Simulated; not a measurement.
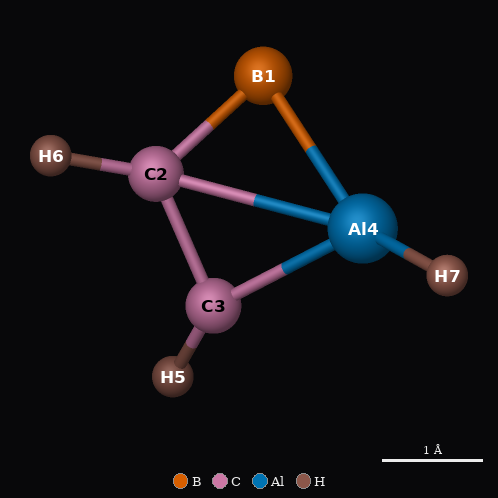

The species has charge −1 and is a spin singlet. The geometry was computed by an optimisation with PBE-D4/def2-SVPD. No frequency run is at hand to confirm it as a minimum.

Give these bond angles: B1–C2–C3, B1–C2–Al4, B1–C2–H6, B1–Al4–C2, B1–Al4–C3, B1–Al4–H7, C2–B1–Al4, C2–Al4–H7, C3–C2–Al4, C3–C2–H6, C3–Al4–H7, Al4–C3–H5.

```json
{"angle": "B1–C2–C3", "degrees": "105.7"}
{"angle": "B1–C2–Al4", "degrees": "64.6"}
{"angle": "B1–C2–H6", "degrees": "129.6"}
{"angle": "B1–Al4–C2", "degrees": "40.5"}
{"angle": "B1–Al4–C3", "degrees": "72.6"}
{"angle": "B1–Al4–H7", "degrees": "148.5"}
{"angle": "C2–B1–Al4", "degrees": "74.9"}
{"angle": "C2–Al4–H7", "degrees": "141.7"}
{"angle": "C3–C2–Al4", "degrees": "57.0"}
{"angle": "C3–C2–H6", "degrees": "124.4"}
{"angle": "C3–Al4–H7", "degrees": "131.2"}
{"angle": "Al4–C3–H5", "degrees": "149.3"}
```

Time and hardware: a run of the calculation behind this (7 atoms in its input) took 24 s of wall time on 2 threads of Arm Neoverse V2. The host was shared, and the program was a development build.
